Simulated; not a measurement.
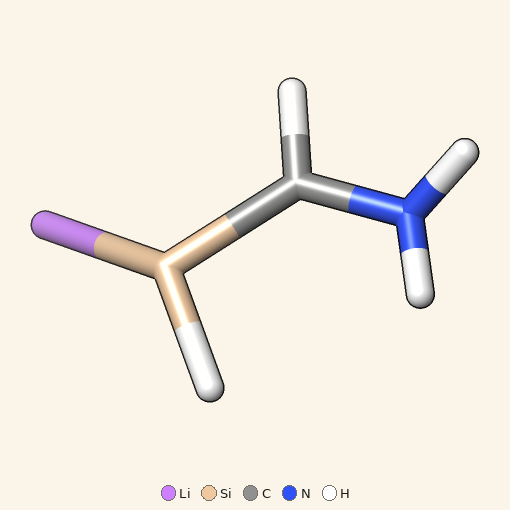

Every bond is drawn as one stick, whatever its order.

The geometry was computed by an optimisation with PBE-D4/def2-SVP. No frequency run is at hand to confirm it as a minimum.

What is the molecular formula?

Answer. CH4LiNSi, 8 atoms: 1 carbon, 4 hydrogen, 1 lithium, 1 nitrogen and 1 silicon.

Which point group does it belong to?

Answer. C1.

Count the bonded pairs by element.

Answer. 2 N–H, 1 Li–Si, 1 C–Si, 1 Si–H, 1 C–N, 1 C–H. Sticks follow a distance rule.

How many sets of symmetry-equivalent atoms are there?

Answer. 8: 1 Li, 1 Si, 1 C, 1 N, 1 H, 1 H, 1 H, 1 H.

Timing: the run behind this (8 atoms in its input) took 16 s of wall time on 2 threads of Arm Neoverse V1. The host was shared with other jobs. The program was a development build.
